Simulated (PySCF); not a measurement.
# C₄H₈FNSi₂: what the fields show

```xyz
16

C    -1.0190   -1.4585    0.9514
C    -0.4157   -0.0586    0.8806
Si   -1.1599    1.1734   -0.4142
C     0.6686    1.5061   -0.9859
F     1.1248    2.7737   -0.6209
Si    1.3657    0.1113    0.1638
C     1.7749   -1.3774   -0.8850
N     2.0023   -2.2984   -1.5270
H    -0.4732   -2.0840    1.6564
H    -2.0580   -1.4124    1.2737
H    -0.9857   -1.9439   -0.0215
H    -0.4606    0.3727    1.8846
H    -1.9448    0.5223   -1.4605
H    -1.8216    2.3529    0.1313
H     0.8820    1.4239   -2.0538
H     2.5127    0.4057    1.0156
```

Geometry: GFN2-xTB.

Method: PySCF, PBE0/pcSseg-1, SCF density, gas phase, non-relativistic.

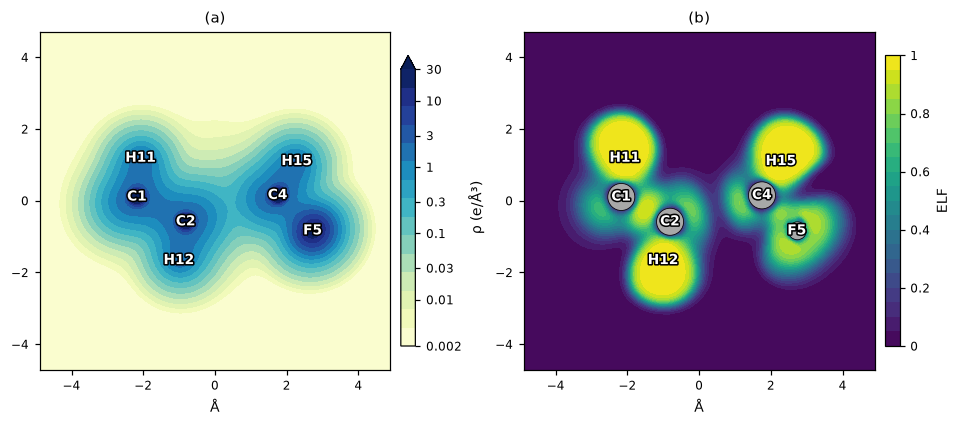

Figure 1. (a) total electron density; (b) ELF on the plane of atoms F5, C4 and H15. Grey discs cover the atomic cores in the ELF map.

Interpret the plot.

The section cuts through C, F and H sites. C–F (1.40 Å): ρ is about 2 e/Å³ halfway, with its minimum of 1.5 e/Å³ about 0.5 Å from C; the ELF peaks at about 0.80 between the atoms; a polar covalent bond. C–C (1.53 Å): ρ is about 1.6 e/Å³ halfway; the ELF peaks at about 0.95 between the atoms; a shared electron pair. C–H (1.09 Å): the density is about 2 e/Å³ at the midpoint; the ELF climbs to about 1 towards the hydrogen, as it does in any bond to H; an ordinary covalent bond to hydrogen. The ELF also peaks beside F5, away from the bonds: lone-pair regions.

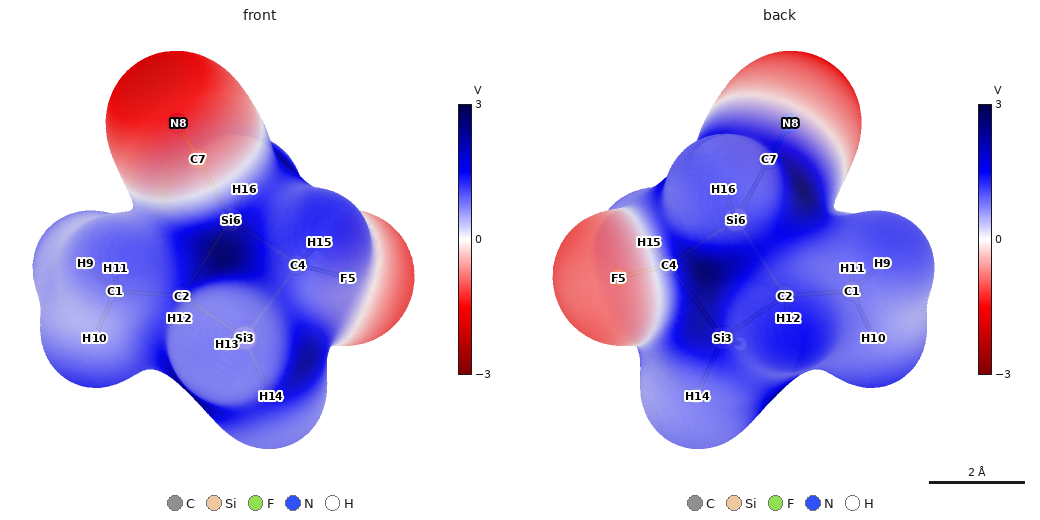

Figure 2. The molecular electrostatic potential painted on the density surface at 0.004 e/bohr³, seen from the front and from behind; the colour scale runs from red (negative) to blue (positive).

Describe the electrostatic potential map.

The most negative region (about −1.9 V) lies over N8, the most positive (about +2.7 V) over Si3 and Si6. N8 is a likely acceptor of a hydrogen bond.

What dipole moment does the calculation give?

Its dipole moment is 3.20 D.

Run time: the PBE0/pcSseg-1 NMR shielding run behind this (16 atoms in its input) took 34 s (wall time) on one thread of AMD EPYC 9R14, with a peak memory of 0.85 GiB. The host was shared, so the time is rough.
